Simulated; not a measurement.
# Simulated STM of 1T-CdClBr, 2 layers, AA, part 2 of 3

What would an STM show on 1T-CdClBr, 2 layers, AA at several biases?

Plane-wave DFT, r2SCAN-D4, built-in PAW (the session's first sound run).

So far. Step 2 (Relaxation): The lattice constant a goes from 3.990 to 3.919 Å.

## (3) Band densities for the images

This step: plane-wave DFT, r2SCAN-D4, built-in PAW; Tersoff-Hamann images.

In the Tersoff-Hamann model the current follows the density of the states between the Fermi level and the bias, at the tip's place. That density is a faint tail, so the mesh is dense, empty bands are added and converged tightly, and narrow windows give the spectrum.

The cell differs from the one that the last finished run ended in (c 45.598 → 26.138 Å).

File input.yaml:

```yaml
crystal:
  lattice:
    - [3.9189496874, 0.0, 0.0]
    - [-1.9594748437, 3.3939099854, 0.0]
    - [0.0, 0.0, 26.1381773457]
  atoms:
    - { symbol: Br, position: [0.6666666667, 0.3333333333, 0.3251948247] }
    - { symbol: Cd, position: [0.0, 0.0, 0.3864152511] }
    - { symbol: Cl, position: [0.3333333333, 0.6666666667, 0.4400419282] }
    - { symbol: Br, position: [0.6666666667, 0.3333333333, 0.5599738527] }
    - { symbol: Cd, position: [0.0, 0.0, 0.6210336852] }
    - { symbol: Cl, position: [0.3333333333, 0.6666666667, 0.6748051753] }
kpoints:
  mp_grid: { grid: [18, 18, 1] }
hamiltonian:
  xc: r2scan
  dispersion: d4
scf:
  occupations: { method: fermi_dirac, width: 0.05 }
  convergence: { dr2_threshold: 1.0e-09 }
  n_extra_bands: 13
efield:
  axis: 3
  dipole_correction: true
  ramp_position: 0.97
  ramp_width: 0.06
output:
  band_densities:
    - { e_range: [-0.8, 0] }
    - { e_range: [-2.0, 0] }
    - { e_range: [-3.0, 0] }
    - { e_range: [0, 0.8] }
    - { e_range: [0, 2.0] }
    - { e_range: [0, 3.0] }
    - { e_range: [-3.0, -2.8] }
    - { e_range: [-2.8, -2.6] }
    - { e_range: [-2.6, -2.4] }
    - { e_range: [-2.4, -2.2] }
    - { e_range: [-2.2, -2.0] }
    - { e_range: [-2.0, -1.8] }
    - { e_range: [-1.8, -1.6] }
    - { e_range: [-1.6, -1.4] }
    - { e_range: [-1.4, -1.2] }
    - { e_range: [-1.2, -1.0] }
    - { e_range: [-1.0, -0.8] }
    - { e_range: [-0.8, -0.6] }
    - { e_range: [-0.6, -0.4] }
    - { e_range: [-0.4, -0.2] }
    - { e_range: [-0.2, 0.0] }
    - { e_range: [0.0, 0.2] }
    - { e_range: [0.2, 0.4] }
    - { e_range: [0.4, 0.6] }
    - { e_range: [0.6, 0.8] }
    - { e_range: [0.8, 1.0] }
    - { e_range: [1.0, 1.2] }
    - { e_range: [1.2, 1.4] }
    - { e_range: [1.4, 1.6] }
    - { e_range: [1.6, 1.8] }
    - { e_range: [1.8, 2.0] }
    - { e_range: [2.0, 2.2] }
    - { e_range: [2.2, 2.4] }
    - { e_range: [2.4, 2.6] }
    - { e_range: [2.6, 2.8] }
    - { e_range: [2.8, 3.0] }
  band_residual_tolerance: 0.0001
  dos: { projected: true, e_range: [-5, 4] }
  write_potential: true
  write_density: true
  volumetric_format: npy
```

The run is started by

```console
$ dft run input.yaml --threads 4 --pin off --max-ram 6144MiB --backend cpu --events-out ev --progress --plain --runs-dir out
```

Numbers of over 12 decimals in the logs are rounded to 6 here.

Output:

```text
[...]
Crystal: 6 atoms, lattice volume = 347.652 Å³
Basis set: ecut = 500 eV, 8789 PW (Γ), exchange–correlation on 120×120×768 points (64 copies of the dense FFT grid, shifted against one another)
Bands: 47, of which v1, the nominal top of the filled ones, is band 34 counted from 1 (33 counted from 0)
Symmetry: 6 space group operations
[...]
k-points: 37 of 324 (time reversal used)
[...]
SCF iter   1: F=—  HF=-24296.822825 eV  |F-HF|=—  |Δ(HF+E_count)|=         —  Δρ=3.91e-3  dr2=6.57e-2  dr2_τ=4.27e-2  ethr=1.77e-3  p=-0.041 e·Å  D=-2.15e-2 V/Å  ΔV_dip=0.56 eV  dr2_dipole=6.33e-3  V_vac-E_F(+/−)=6.09/5.52 eV  ⟨swp⟩=10.4  Hψ=9607  notcnv=0  defer=85
efield: sawtooth ramp at fractional position 0.9700 (set: `efield.ramp_position`, or a place that a band, a saddle search or an elastic batch's reference lends), width 0.0600; the density the first Hamiltonian is built on has a dipole p = -0.041 e·Å; the dipole correction subtracts the counter field D = -2.15e-2 V/Å, which shifts the + side's vacuum level by +0.56 eV against the − side's; the planar-averaged density in the ramp window peaks in size at 3.1e-6 e/Å³
[...]
SCF iter   2: F=—  HF=-24296.842611 eV  |F-HF|=—  |Δ(HF+E_count)|=   1.98e-2  Δρ=1.92e-3  dr2=7.42e-3  dr2_τ=1.63e-3  ethr=9.67e-5  p=-0.002 e·Å  D=-1.02e-3 V/Å  ΔV_dip=0.03 eV  dr2_dipole=8.50e-4  V_vac-E_F(+/−)=5.78/5.75 eV  ⟨swp⟩=2.4  Hψ=2697  notcnv=0  defer=310
[...]
SCF iter  11: F=-24296.844788 eV  HF=-24296.844788 eV  |F-HF|=7.02e-10  |Δ(HF+E_count)|=  2.73e-10  Δρ=2.31e-7  dr2=6.21e-10  dr2_τ=1.37e-11  ethr=1.00e-12  p=-0.018 e·Å  D=-9.30e-3 V/Å  ΔV_dip=0.24 eV  dr2_dipole=9.84e-11  V_vac-E_F(+/−)=5.83/5.59 eV  ⟨swp⟩=6.8  Hψ=5905  notcnv=0
SCF 1 converged in 11 iterations: F = -24296.844788 eV  dr2 = 6.21e-10
[...]
SCF converged after 11 iterations
[...]
Free energy (F): -24296.844788 eV
[...]
Internal energy: -24296.844788 eV  (E = F + TS)
E sigma→0 (E₀):  -24296.844788 eV
Fermi energy:    -0.356588 eV
Dipole field:    D = -0.009294 V/Å  (p = -0.017856 e·Å, saw-weighted, corrected)
Work function:   Φ+ = 5.8311 eV   Φ− = 5.5882 eV
Levels:          The Fermi level and band energies are counted from a zero that moves with the ramp; work functions are not
[...]
--- Band table (eV; the first three rows and the last of 37) ---
  k-point 0: bands = [... 30 lower, -2.4062, -2.4062, -2.3003, -2.3003, 1.4634, 2.0137, 3.8583, 4.0027, ... 9 higher]
  k-point 1: bands = [... 30 lower, -2.5014, -2.4187, -2.3893, -2.3117, 1.5690, 2.0836, 3.9806, 4.1249, ... 9 higher]
  k-point 2: bands = [... 30 lower, -2.7437, -2.6121, -2.4527, -2.3424, 1.8426, 2.2606, 4.3034, 4.4479, ... 9 higher]
  k-point 36: bands = [... 30 lower, -3.2563, -2.9790, -2.9188, -2.6710, 2.7624, 2.9998, 5.8590, 5.9839, ... 9 higher]
--- Band densities, each state counted as filled ---
  window                                       electrons  max residual (eV)  cut levels
  e_range: [-0.8, 0]                            0.000000                  -           0
  e_range: [-2, 0]                              0.123457             4.1e-7           0
  e_range: [-3, 0]                              8.500000             1.5e-6           0
  e_range: [0, 0.8]                             0.000000                  -           0
  e_range: [0, 2]                               0.043210             6.9e-6           0
  e_range: [0, 3]                               2.197531             9.7e-6           0
  e_range: [-3, -2.8]                           0.765432             1.3e-6           0
  e_range: [-2.8, -2.6]                         1.722222             1.3e-6           0
  e_range: [-2.6, -2.4]                         2.197531             1.5e-6           0
  e_range: [-2.4, -2.2]                         2.660494             1.4e-6           0
  e_range: [-2.2, -2]                           1.030864             1.2e-6           0
  e_range: [-2, -1.8]                           0.123457             4.1e-7           0
  e_range: [-1.8, -1.6]                         0.000000                  -           0
  e_range: [-1.6, -1.4]                         0.000000                  -           0
  e_range: [-1.4, -1.2]                         0.000000                  -           0
  e_range: [-1.2, -1]                           0.000000                  -           0
  e_range: [-1, -0.8]                           0.000000                  -           0
  e_range: [-0.8, -0.6]                         0.000000                  -           0
  e_range: [-0.6, -0.4]                         0.000000                  -           0
  e_range: [-0.4, -0.2]                         0.000000                  -           0
  e_range: [-0.2, 0]                            0.000000                  -           0
  e_range: [0, 0.2]                             0.000000                  -           0
  e_range: [0.2, 0.4]                           0.000000                  -           0
  e_range: [0.4, 0.6]                           0.000000                  -           0
  e_range: [0.6, 0.8]                           0.000000                  -           0
  e_range: [0.8, 1]                             0.000000                  -           0
  e_range: [1, 1.2]                             0.000000                  -           0
  e_range: [1.2, 1.4]                           0.000000                  -           0
  e_range: [1.4, 1.6]                           0.000000                  -           0
  e_range: [1.6, 1.8]                           0.000000                  -           0
  e_range: [1.8, 2]                             0.043210             6.9e-6           0
  e_range: [2, 2.2]                             0.074074             7.4e-6           0
  e_range: [2.2, 2.4]                           0.006173             7.6e-6           0
  e_range: [2.4, 2.6]                           0.240741             8.4e-6           0
  e_range: [2.6, 2.8]                           0.796296             9.1e-6           0
  e_range: [2.8, 3]                             1.037037             9.7e-6           0
```

Elapsed: 44 s, on 4 threads of Arm Neoverse V2, shared host; peak memory 1.7 GiB.

The column dr2 measures how far the density is from self-consistency, as an energy; F and HF (Harris–Foulkes) agree once it is small.

This step gave:

```
dipole along the normal        : -0.01786 e·Å
decay constant at -2 V         : 1.548 Å⁻¹
decay constant at -3 V         : 1.615 Å⁻¹
decay constant at +2 V         : 1.001 Å⁻¹
decay constant at +3 V         : 0.9658 Å⁻¹
step between the vacuum levels : 0.2429 eV
ionisation energy, upper face  : 7.775 eV
electron affinity, upper face  : 4.011 eV
ionisation energy, lower face  : 7.532 eV
```

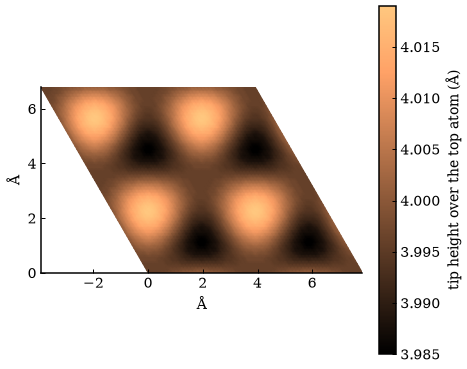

Tip height over the top atom over a1 and a2. Constant current at the density 4.184e-07 e/Å^3, sample bias +2 V. The cell is repeated, with its origin at the lower left corner.

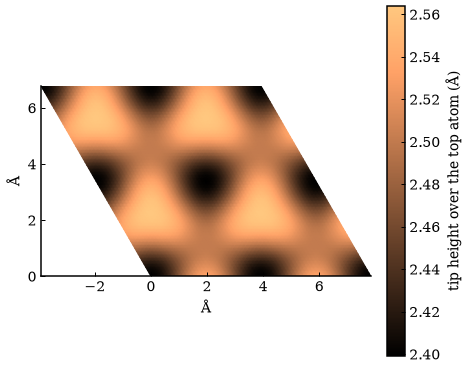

Tip height over the top atom over a1 and a2. Constant current at the density 1.916e-04 e/Å^3, sample bias +3 V. The cell is repeated, with its origin at the lower left corner.

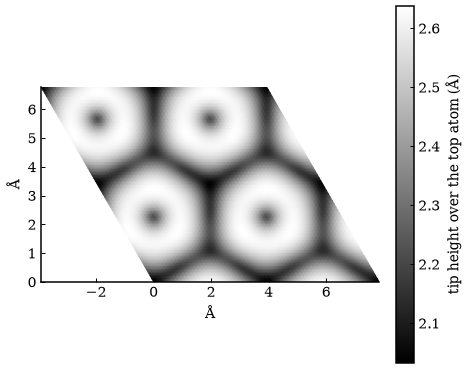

Tip height over the top atom over a1 and a2. Constant current at the density 1.009e-07 e/Å^3, sample bias -2 V. The cell is repeated, with its origin at the lower left corner.

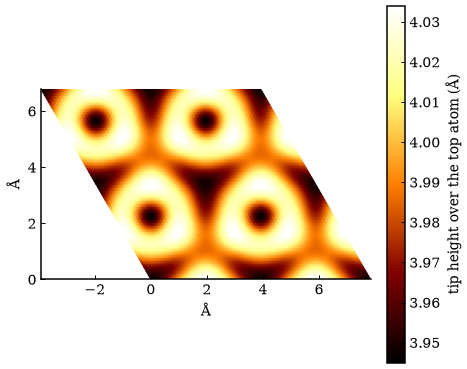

Tip height over the top atom over a1 and a2. Constant current at the density 6.101e-10 e/Å^3, sample bias -2 V. The cell is repeated, with its origin at the lower left corner.

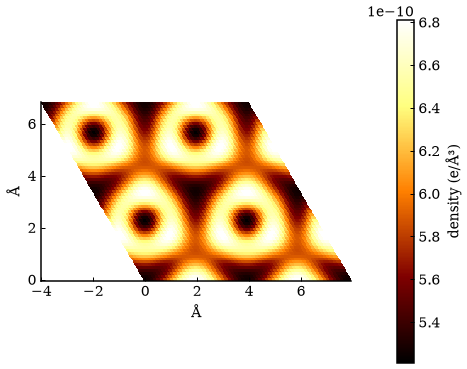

Density over a1 and a2. Constant height 4 Å over the top atom, sample bias -2 V. The cell is repeated, with its origin at the lower left corner.

Local density of states 4 A over the top atom against energy, zero at the Fermi level of the run, which the smearing sets inside the gap; values in e/(Å³ eV):

```tsv
energy (eV)	mean over the cell	over Cl (atom 6)	over Cd (atom 5)	over Br (atom 4)
-2.5	1.7e-6	3.3e-6	1.1e-6	9.0e-7
-2.0	1.9e-8	1.9e-8	1.6e-8	1.7e-8
-1.5	1.0e-300	1.0e-300	1.0e-300	1.0e-300
-1.0	1.0e-300	1.0e-300	1.0e-300	1.0e-300
-0.5	1.0e-300	1.0e-300	1.0e-300	1.0e-300
0.0	1.0e-300	1.0e-300	1.0e-300	1.0e-300
0.5	1.0e-300	1.0e-300	1.0e-300	1.0e-300
1.0	1.0e-300	1.0e-300	1.0e-300	1.0e-300
1.5	1.0e-300	1.0e-300	1.0e-300	1.0e-300
2.0	2.6e-6	2.7e-6	2.6e-6	2.5e-6
2.5	1.3e-5	1.4e-5	1.3e-5	1.3e-5
```

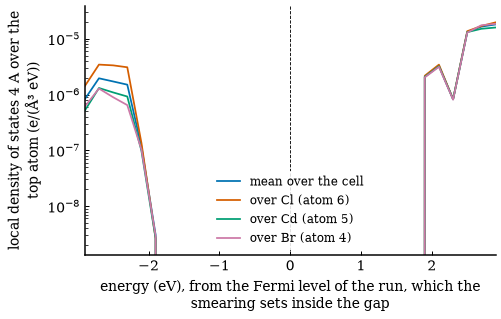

Local density of states 4 A over the top atom, plotted against energy.

States from 0 to 2 eV. The planar mean of the window's density by height over the top atom:

```tsv
height over the top atom (Å)	planar mean of the window's density (e/Å³)
1.50	4.3e-5
1.75	2.9e-5
2.00	1.9e-5
2.25	1.2e-5
2.50	7.8e-6
2.75	4.9e-6
3.00	3.0e-6
3.25	1.9e-6
3.50	1.1e-6
3.75	6.9e-7
4.00	4.2e-7
4.25	2.5e-7
4.50	1.5e-7
4.75	9.2e-8
5.00	5.6e-8
5.25	3.3e-8
5.50	2.0e-8
5.75	1.2e-8
6.00	7.4e-9
6.25	4.5e-9
6.50	2.8e-9
6.75	1.8e-9
```

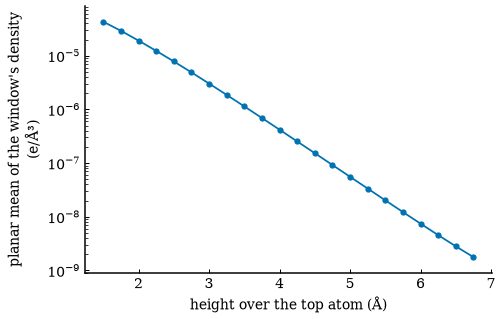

Planar mean of the window's density, plotted against height over the top atom.

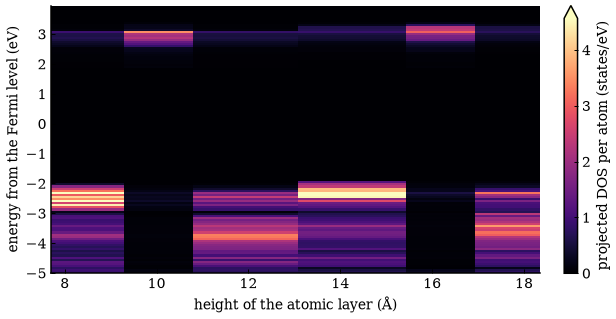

Projected DOS per atom over height of the atomic layer and energy from the Fermi level. Layers: Br Cd Cl Br Cd Cl from below.

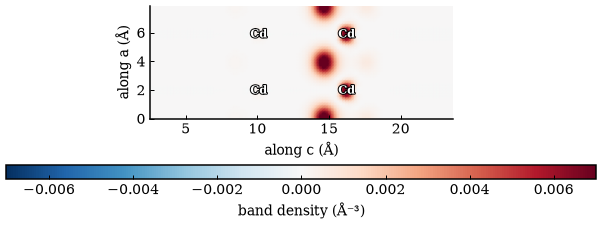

Band density in the ca plane at fractional y = 0.000, with atoms of Cd within 0.2 Å of it. The map starts off the cell's origin, so that atoms lie inside it. The far vacuum is left out of the map.

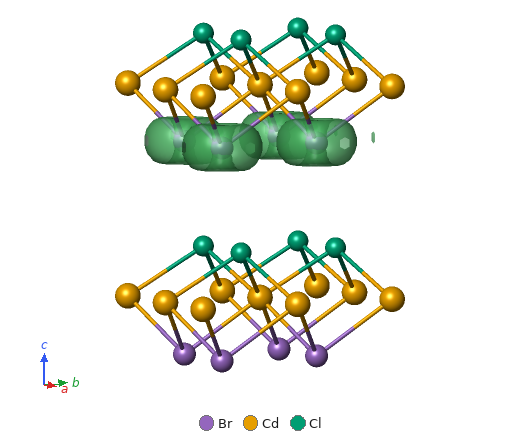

Surface of band density = 0.0083 Å⁻³, which holds about 50 % of the integral of its size. 2×2×1 cells are drawn.

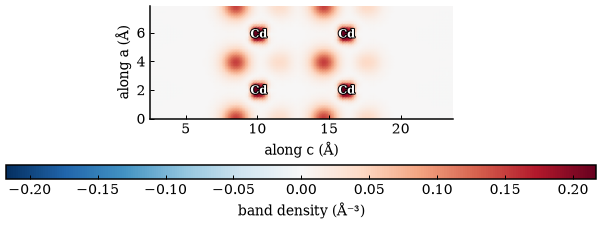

Band density in the ca plane at fractional y = 0.000, with atoms of Cd within 0.2 Å of it. The map starts off the cell's origin, so that atoms lie inside it. The far vacuum is left out of the map.

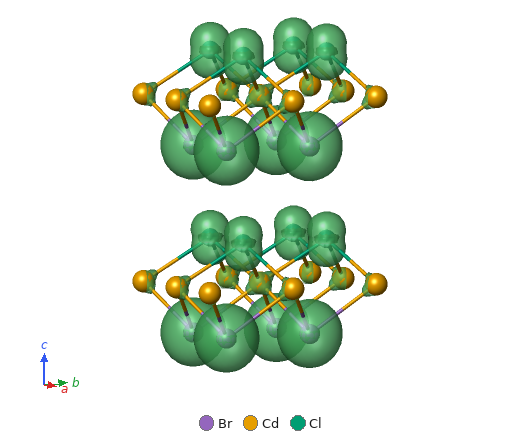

Surface of band density = 0.18 Å⁻³, which holds about 50 % of the integral of its size. 2×2×1 cells are drawn.

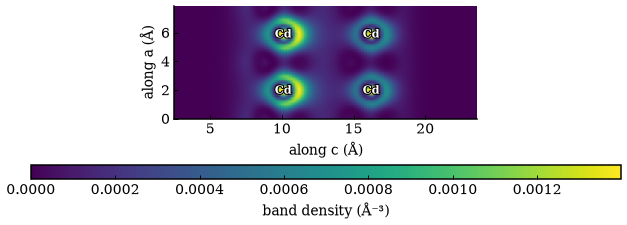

Band density in the ca plane at fractional y = 0.000, with atoms of Cd within 0.2 Å of it. The map starts off the cell's origin, so that atoms lie inside it. The far vacuum is left out of the map.

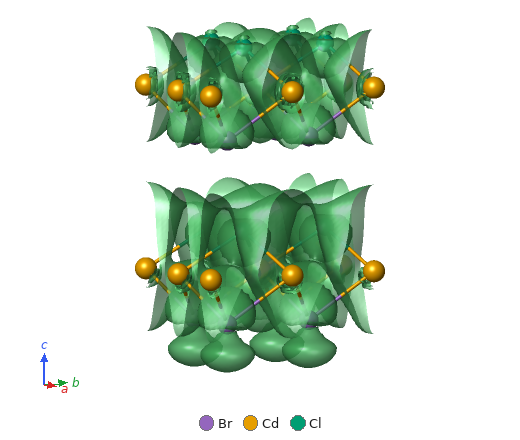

Surface of band density = 2.2e-4 Å⁻³, which holds about 70 % of the integral of its size. 2×2×1 cells are drawn.

Over the biases and setpoints the corrugation runs from 0.034 to 0.83 Å.

(Continued in part 3 of 3.)

[Logs are printed without paths, hosts, clocks, repeated set-up lines and the standing remarks that a program may print on its own settings, such as how far it seeks lower states.]

[Hosts, paths, dates, database ids (printed as entryN), source tags and the programs' standing remarks are cut or masked in the printed files.]
